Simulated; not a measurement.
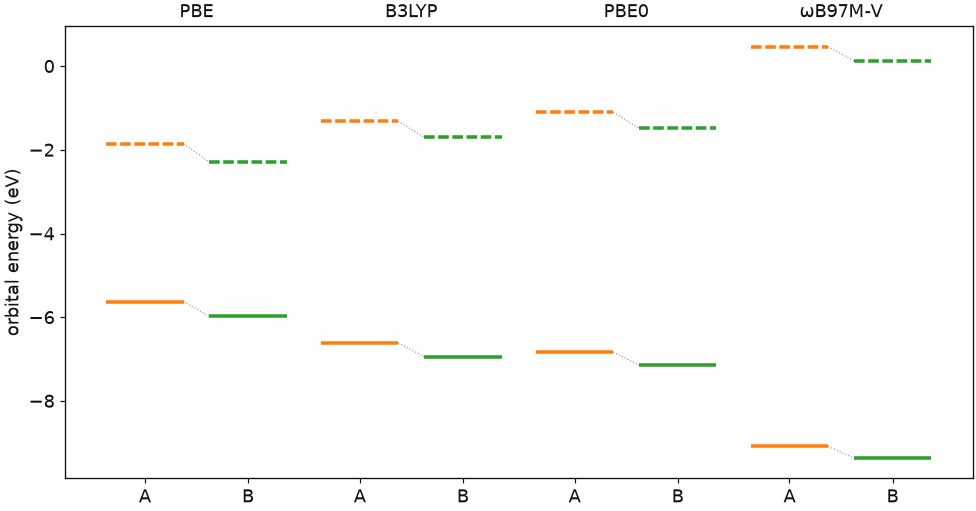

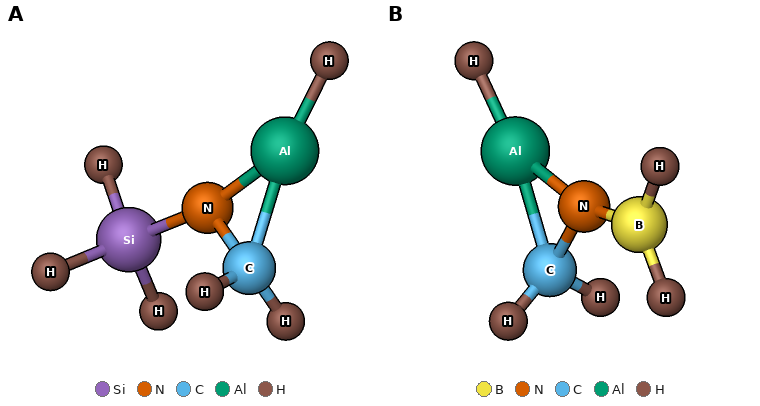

One change: A, CH₆AlNSi (SMILES [SiH3][N]1[CH2][AlH]1), becomes B, CH₅AlBN (SMILES B[N]1[CH2][AlH]1). SiH₃ on N is replaced by BH₂. HOMO (solid) and LUMO (dashed) computed in def2-TZVPP at PBE0-D4/def2-TZVP geometries, both minima by their frequencies, gas phase. Empty levels above zero depend strongly on the basis.

What does the change do to HOMO and LUMO?

Answer. PBE: the HOMO falls by 0.35 eV, the LUMO falls by 0.44 eV, and the separation goes from 3.77 to 3.69 eV. B3LYP: the HOMO falls by 0.33 eV, the LUMO falls by 0.39 eV, and the separation goes from 5.30 to 5.24 eV. PBE0: the HOMO falls by 0.31 eV, the LUMO falls by 0.38 eV, and the separation goes from 5.73 to 5.66 eV. ωB97M-V: the HOMO falls by 0.28 eV, the LUMO falls by 0.33 eV, and the separation goes from 9.55 to 9.49 eV.

Do the functionals agree on the effect?

Answer. They agree on the direction for both levels; the HOMO shift lies between −0.35 and −0.28 eV and the LUMO shift between −0.44 and −0.33 eV, while the separations themselves differ by up to 5.8 eV between functionals.
